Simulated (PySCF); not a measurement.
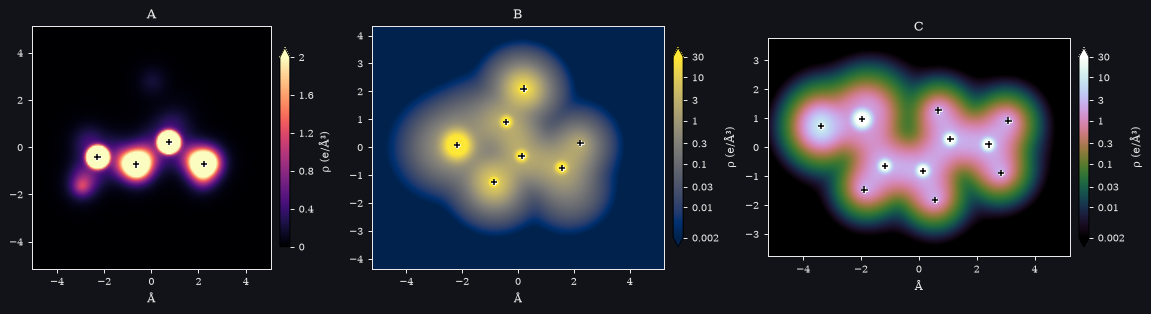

The electron density of 3 systems, each on a plane through atoms (crosses mark nuclei in the plane).

These are results of PySCF 2.14.0, PBE0/def2-SVPD, SCF density, gas phase, not measurements.

System 1: CH₁₁N₃PSi₂ (charge −1), the plane of atoms Si3, N6 and Si7. Geometry: GFN2-xTB.

```yaml
atoms:
  - { symbol: C, position_ang: [-1.8516, -1.1624, 0.2910] }
  - { symbol: N, position_ang: [-1.3168, -0.1477, 1.1518] }
  - { symbol: Si, position_ang: [0.0451, 0.7480, 0.4882] }
  - { symbol: N, position_ang: [0.2199, 2.0432, 1.6674] }
  - { symbol: P, position_ang: [-0.9603, 1.7900, -1.2868] }
  - { symbol: N, position_ang: [1.4821, -0.0410, 0.1467] }
  - { symbol: Si, position_ang: [1.9409, -1.2720, -0.8936] }
  - { symbol: H, position_ang: [-2.0936, -0.6933, -0.6650] }
  - { symbol: H, position_ang: [-2.7700, -1.5878, 0.7121] }
  - { symbol: H, position_ang: [-1.1453, -1.9816, 0.0885] }
  - { symbol: H, position_ang: [-1.0969, -0.5345, 2.0597] }
  - { symbol: H, position_ang: [0.8095, 1.7568, 2.4339] }
  - { symbol: H, position_ang: [0.6483, 2.8579, 1.2544] }
  - { symbol: H, position_ang: [-0.5257, 0.8199, -2.1620] }
  - { symbol: H, position_ang: [0.1522, 2.5635, -1.5437] }
  - { symbol: H, position_ang: [3.4228, -1.3140, -0.9087] }
  - { symbol: H, position_ang: [1.5187, -1.1806, -2.3220] }
  - { symbol: H, position_ang: [1.5120, -2.6582, -0.5234] }
```

System 2: C₃H₃F₃GeO, the plane of atoms C3, O7 and Ge8. Geometry: GFN2-xTB.

```xyz
11

F     0.4724    2.2741   -0.0216
C     0.6377    0.9457    0.0188
C    -0.2945   -0.0114   -0.0210
C    -1.7868    0.0906   -0.1162
F    -2.3855   -0.4994    0.9444
F    -2.2509   -0.5378   -1.2210
O     0.3076   -1.2342    0.0434
Ge    2.0097   -0.4535    0.1337
H    -2.1130    1.1424   -0.1555
H     2.7811   -0.8844   -1.0856
H     2.6278   -0.8294    1.4546
```

System 3: C₅H₈OS, the plane of atoms C1, C2 and H10. Geometry: GFN2-xTB.

| atom | x (Å) | y (Å) | z (Å) |
| --- | --- | --- | --- |
| C | -2.1418 | 1.3270 | -1.1195 |
| C | -1.2671 | 0.4430 | -0.6497 |
| C | -1.0925 | 0.1722 | 0.7593 |
| C | -0.1731 | -0.6557 | 1.2472 |
| S | 0.9794 | -1.5902 | 0.2030 |
| C | 2.2384 | -0.2250 | 0.1931 |
| O | 1.5242 | -2.6304 | 1.0733 |
| H | -2.7701 | 1.9049 | -0.4612 |
| H | -2.2611 | 1.5046 | -2.1740 |
| H | -0.6449 | -0.1271 | -1.3262 |
| H | -1.7587 | 0.6979 | 1.4334 |
| H | -0.0661 | -0.8784 | 2.2971 |
| H | 3.1166 | -0.5943 | -0.3263 |
| H | 1.8176 | 0.6268 | -0.3284 |
| H | 2.4948 | 0.0327 | 1.2146 |

Q: Which map belongs to which system?

A: Panel A is system 1, CH₁₁N₃PSi₂: the plane holds Si and N. Si–N (1.67 Å): ρ is about 1.2 e/Å³ halfway. Panel B is system 2, C₃H₃F₃GeO: the plane holds F, C, O, Ge and H. C–C (1.34 Å): ρ is about 2.3 e/Å³ halfway. Panel C is system 3, C₅H₈OS: the plane holds C, S, O and H. C–C (1.33 Å): ρ is about 2.3 e/Å³ halfway.

Cost: 3 timed runs behind this (TDDFT PBE0/def2-SVPD; inputs of 11 to 18 atoms) took 81 s to 2.5 min of wall time each, on one thread of Intel Xeon at 2.5 GHz. The hosts were shared, so the times are rough.
